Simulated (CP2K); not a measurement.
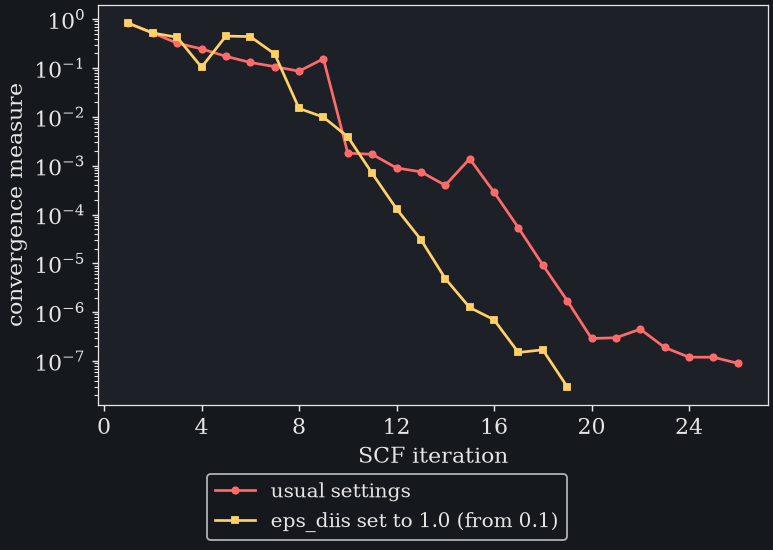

Two SCF runs that differ in one setting.
- system: FHSZn (SMILES [F][Zn][SH])
- method: RHF MNDO in CP2K 2026.2

Question: Which runs converged, and in how many iterations?

Answer: “eps_diis set to 1.0 (from 0.1)” converged in 19 iterations. “usual settings” converged in 26 iterations. CP2K mixes the density linearly, with weight alpha, until the error falls below EPS_DIIS, and only then turns to DIIS. That happens at step 9 with the usual settings and at step 3 in the changed run. Both end at the same energy within 1 meV.

Of two timed runs behind this (inputs of 4 atoms), the shorter took 0.88 s of wall time and the longer 0.89 s, on one thread of Intel Xeon 6975P-C (Granite Rapids). The hosts were shared, so the times are rough.
